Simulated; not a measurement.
Geometry relaxation, with input and output: SnSiH6O

SnSiH6O, computed with r2SCAN/def2-SVP, RKS, core potentials def2-SVP.

The geometry comes from this level: PBE0-D4/def2-TZVP. Figures and captions count atoms from 1; the log counts them from 0 in places.

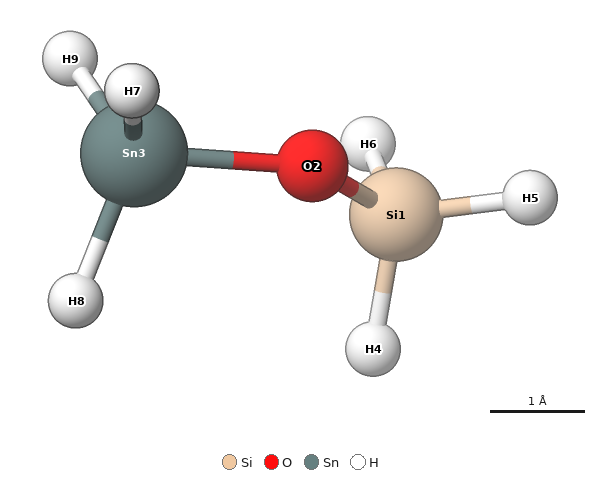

**Figure 1.** The input geometry (ball-and-stick view, seen at a tilt; atoms are numbered from 1 in the order of the input). Sticks mark near contacts. Bond lengths as drawn: H–Si 1.49 Å, H–Sn 1.70 Å, O–Si 1.63 Å and O–Sn 1.96 Å.

### Input
```yaml
crystal:
  periodic: [false, false, false]
  atoms:
    - {symbol: Si, position_ang: [-0.707500, 1.106300, -0.961800]}
    - {symbol: O, position_ang: [0.549600, 0.232700, -0.411000]}
    - {symbol: Sn, position_ang: [0.837100, -1.145700, 0.956400]}
    - {symbol: H, position_ang: [-1.786000, 0.228100, -1.502000]}
    - {symbol: H, position_ang: [-0.233000, 2.004100, -2.046400]}
    - {symbol: H, position_ang: [-1.309600, 1.937400, 0.121200]}
    - {symbol: H, position_ang: [2.493700, -1.499800, 0.829900]}
    - {symbol: H, position_ang: [-0.166000, -2.460900, 0.544700]}
    - {symbol: H, position_ang: [0.410100, -0.448400, 2.452000]}
basis:
  gaussian:
    orbitals: def2-SVP
magnetization:
  spin_polarized: false
hamiltonian:
  xc: r2scan
relax: {}
```

Run on 1 thread of Arm Neoverse V2, 24 GiB of memory available, shared host.

Run as:
```bash
dft run input.yaml --threads 1 --pin off --max-ram 3480MiB --events-out events.jsonl --progress --plain --runs-dir runs
```

### What the program printed
```
The last accepted step is kept in runs//last_step.txt (removed where the run ends without a failure and the disk answers)
Functional definition: r2SCAN
  name "r2SCAN"
  parameter k0 = 0.174
  parameter k1 = 0.065
  parameter a1 = 4.9479
  exchange = r2scan_x(k0 = k0, k1 = k1, a1 = a1)
  correlation = r2scan_c
978 factors; their error is unknown
mean field evaluation 1: about -15845.0282 eV, gradient 5.4e1 eV
mean field evaluation 2: about -15807.3089 eV, gradient 1.4e2 eV
mean field evaluation 4: about -15850.3077 eV, gradient 4.1e0 eV
mean field evaluation 8: about -15850.3571 eV, gradient 3.6e-2 eV
mean field evaluation 16: about -15850.3159 eV, gradient 3.8e-5 eV
mean field -15850.31592790 eV, -582.4883666203 hartree, gradient 3.8e-5 eV, S^2 0.000000; 0 other end points of the search recorded, 0 dependent functions left out
the calculation of the forces begins
reference -15850.31594063 eV, -582.4883670882 hartree; 25, 25 occupied and 63, 63 virtual orbitals, 978 factors
relax step   1: F+E_penalty+E_count = -15850.31592790 eV  Δ(F+E_penalty+E_count) = +0.000e0 eV  max|allowed force component| = 5.414e-1 eV/Å  Δτ_max = 0.0000 Å  (25 SCF iters, accepted)
these checks for a lower state are left out or cut short: starts, cluster_reference, orbital_swaps, neighbouring_geometries, increment
978 factors; their error is unknown
mean field -15850.33517137 eV, -582.4890738046 hartree, gradient 8.4e-6 eV, S^2 0.000000; 0 other end points of the search recorded, 0 dependent functions left out
the calculation of the forces begins
reference -15850.33518415 eV, -582.4890742743 hartree; 25, 25 occupied and 63, 63 virtual orbitals, 978 factors
relax step   2: F+E_penalty+E_count = -15850.33517137 eV  Δ(F+E_penalty+E_count) = -1.924e-2 eV  max|allowed force component| = 3.431e-1 eV/Å  Δτ_max = 0.0332 Å  (28 SCF iters, accepted)
these checks for a lower state are left out or cut short: starts, cluster_reference, orbital_swaps, neighbouring_geometries, increment
978 factors; their error is unknown
mean field -15850.33820648 eV, -582.4891853429 hartree, gradient 8.5e-6 eV, S^2 0.000000; 0 other end points of the search recorded, 0 dependent functions left out
the calculation of the forces begins
reference -15850.33821926 eV, -582.4891858127 hartree; 25, 25 occupied and 63, 63 virtual orbitals, 978 factors
relax step   3: F+E_penalty+E_count = -15850.33820648 eV  Δ(F+E_penalty+E_count) = -3.035e-3 eV  max|allowed force component| = 9.667e-2 eV/Å  Δτ_max = 0.0135 Å  (28 SCF iters, accepted)
these checks for a lower state are left out or cut short: starts, cluster_reference, orbital_swaps, neighbouring_geometries, increment
978 factors; their error is unknown
mean field evaluation 32: about -15850.3828 eV, gradient 1.6e-3 eV
mean field -15850.33862102 eV, -582.4892005772 hartree, gradient 8.6e-6 eV, S^2 0.000000; 0 other end points of the search recorded, 0 dependent functions left out
the calculation of the forces begins
reference -15850.33863380 eV, -582.4892010467 hartree; 25, 25 occupied and 63, 63 virtual orbitals, 978 factors
relax step   4: F+E_penalty+E_count = -15850.33862102 eV  Δ(F+E_penalty+E_count) = -4.145e-4 eV  max|allowed force component| = 9.939e-3 eV/Å  Δτ_max = 0.0143 Å  (28 SCF iters, accepted)
```

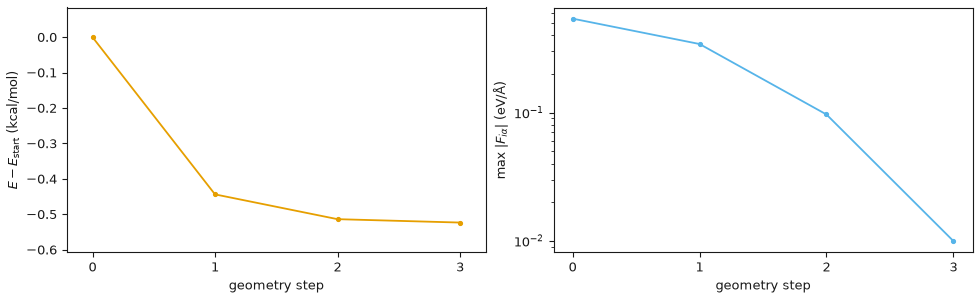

**Figure 2.** Progress of the relaxation, step by step (the first geometry is step 0 here and step 1 in the log).

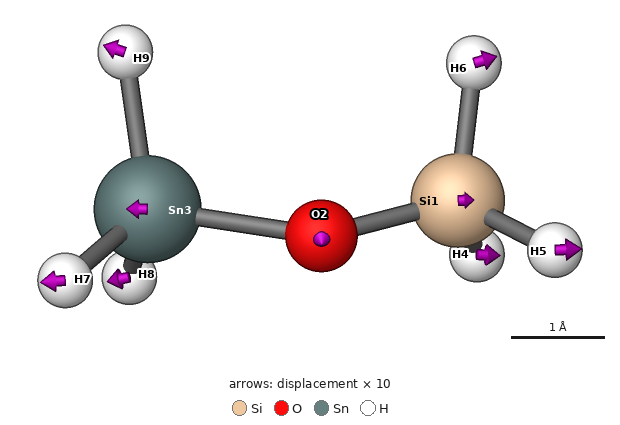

**Figure 3.** The starting structure with the displacements as pink arrows, magnified 10 times (ball-and-stick view, seen at a tilt). The two geometries are laid on each other by the best rigid fit. After 3 geometry steps the energy has fallen by 0.52 kcal/mol. Largest force component: 0.54 eV/Å at the start, 0.0099 eV/Å at the end. The largest move after the best rigid fit is that of H5, 0.030 Å. Largest moves by element: H 0.030 Å, Sn 0.024 Å, Si 0.018 Å, O 0.018 Å. Distances before and after: O2–Sn3 1.963 → 1.992 Å, Si1–O2 1.627 → 1.651 Å, Si1–H4 1.492 → 1.500 Å, Si1–H5 1.486 → 1.493 Å. (Atoms are counted from 1 in the order of the input.)

```
978 factors; their error is unknown
mean field -15850.33862102 eV, -582.4892005772 hartree, gradient 8.6e-6 eV, S^2 0.000000; 1 other end points of the search recorded, 0 dependent functions left out
the calculation of the forces begins
reference -15850.33863380 eV, -582.4892010467 hartree; 25, 25 occupied and 63, 63 virtual orbitals, 978 factors
Total energy: -15850.33863380 eV, -582.4892010467 hartree
Atom 0 at    -0.715930     1.118715    -0.972359 Å, force    -0.004094     0.009939    -0.009282 eV/Å
Atom 1 at     0.564958     0.236238    -0.419500 Å, force     0.005224    -0.003092     0.001675 eV/Å
Atom 2 at     0.846428    -1.162071     0.970854 Å, force     0.000206     0.004974    -0.005309 eV/Å
Atom 3 at    -1.803060     0.241133    -1.518143 Å, force    -0.001264    -0.002667     0.001881 eV/Å
Atom 4 at    -0.248283     2.023780    -2.063107 Å, force     0.002117    -0.003697     0.003233 eV/Å
Atom 5 at    -1.323827     1.958115     0.111969 Å, force    -0.000839    -0.001382     0.003093 eV/Å
Atom 6 at     2.509430    -1.517616     0.844487 Å, force    -0.001524    -0.000689     0.001232 eV/Å
Atom 7 at    -0.159802    -2.483886     0.555692 Å, force     0.000148    -0.001598     0.001813 eV/Å
Atom 8 at     0.418486    -0.460608     2.473106 Å, force     0.000026    -0.001787     0.001665 eV/Å
Dipole moment:     0.061616    -0.321797     0.320878 e Å
```

### Trajectory as extended XYZ (Å, eV, eV/Å), 4 frames, from step=1 to step=4
```
9
Properties=species:S:1:pos:R:3:forces:R:3 step=1 energy=-15850.31593
Si   -0.7075    1.1063   -0.9618   -0.4608   0.3573  -0.2418
O     0.5496    0.2327   -0.4110    0.5414  -0.0259  -0.1316
Sn    0.8371   -1.1457    0.9564    0.1140  -0.3834   0.3707
H    -1.7860    0.2281   -1.5020   -0.1275  -0.0618  -0.0690
H    -0.2330    2.0041   -2.0464    0.0058   0.0914  -0.0980
H    -1.3096    1.9374    0.1212   -0.0816   0.1030   0.0878
H     2.4937   -1.4998    0.8299    0.0939  -0.0268  -0.0003
H    -0.1660   -2.4609    0.5447   -0.0619  -0.0946  -0.0230
H     0.4101   -0.4484    2.4520   -0.0234   0.0408   0.1053
9
Properties=species:S:1:pos:R:3:forces:R:3 step=2 energy=-15850.33517
Si   -0.7145    1.1196   -0.9738   -0.3106   0.1912  -0.1104
O     0.5480    0.2378   -0.4158    0.3431  -0.2087   0.1190
Sn    0.8479   -1.1602    0.9686   -0.0139  -0.0641   0.0715
H    -1.8026    0.2464   -1.5208   -0.0262  -0.0160  -0.0184
H    -0.2452    2.0232   -2.0630    0.0211   0.0140  -0.0210
H    -1.3250    1.9599    0.1065   -0.0147   0.0253   0.0209
H     2.5139   -1.5199    0.8450   -0.0477   0.0267  -0.0134
H    -0.1571   -2.4903    0.5575    0.0349   0.0523   0.0105
H     0.4230   -0.4628    2.4789    0.0141  -0.0207  -0.0587
9
Properties=species:S:1:pos:R:3:forces:R:3 step=3 energy=-15850.33821
Si   -0.7159    1.1195   -0.9733   -0.0967   0.0538  -0.0283
O     0.5536    0.2323   -0.4118    0.0798  -0.0496   0.0287
Sn    0.8474   -1.1668    0.9756   -0.0068   0.0280  -0.0274
H    -1.8056    0.2475   -1.5247    0.0061   0.0013   0.0056
H    -0.2416    2.0224   -2.0633    0.0117  -0.0084   0.0054
H    -1.3269    1.9646    0.1058    0.0039  -0.0070  -0.0023
H     2.5123   -1.5104    0.8356   -0.0098  -0.0069   0.0101
H    -0.1572   -2.4901    0.5601    0.0073  -0.0010   0.0084
H     0.4222   -0.4653    2.4789    0.0045  -0.0101  -0.0001
9
Properties=species:S:1:pos:R:3:forces:R:3 step=4 energy=-15850.33862
Si   -0.7159    1.1187   -0.9724   -0.0041   0.0099  -0.0093
O     0.5650    0.2362   -0.4195    0.0052  -0.0031   0.0017
Sn    0.8464   -1.1621    0.9709    0.0002   0.0050  -0.0053
H    -1.8031    0.2411   -1.5181   -0.0013  -0.0027   0.0019
H    -0.2483    2.0238   -2.0631    0.0021  -0.0037   0.0032
H    -1.3238    1.9581    0.1120   -0.0008  -0.0014   0.0031
H     2.5094   -1.5176    0.8445   -0.0015  -0.0007   0.0012
H    -0.1598   -2.4839    0.5557    0.0001  -0.0016   0.0018
H     0.4185   -0.4606    2.4731    0.0000  -0.0018   0.0017
```

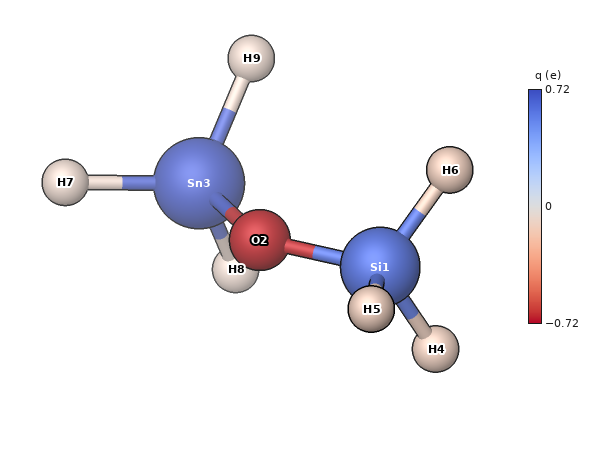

**Figure 4.** Mulliken charges, as the colour of each atom (ball-and-stick view, seen at a tilt; atoms are numbered from 1 in the order of the input). By element: Si +0.59, O −0.67, Sn +0.69 and H −0.12 to −0.08 e.

### Summary

```json
{"quantity": "outcome", "value": "converged"}
{"quantity": "total energy", "value": "−582.489201 hartree"}
{"quantity": "basis functions", "value": "88"}
{"quantity": "largest force", "value": "0.014 eV/Å"}
{"quantity": "SCF solution under orbital rotations", "value": "stable"}
{"quantity": "dipole moment", "value": "2.20 D"}
{"quantity": "wall time", "value": "23 s"}
{"quantity": "peak memory", "value": "0.14 GiB"}
```
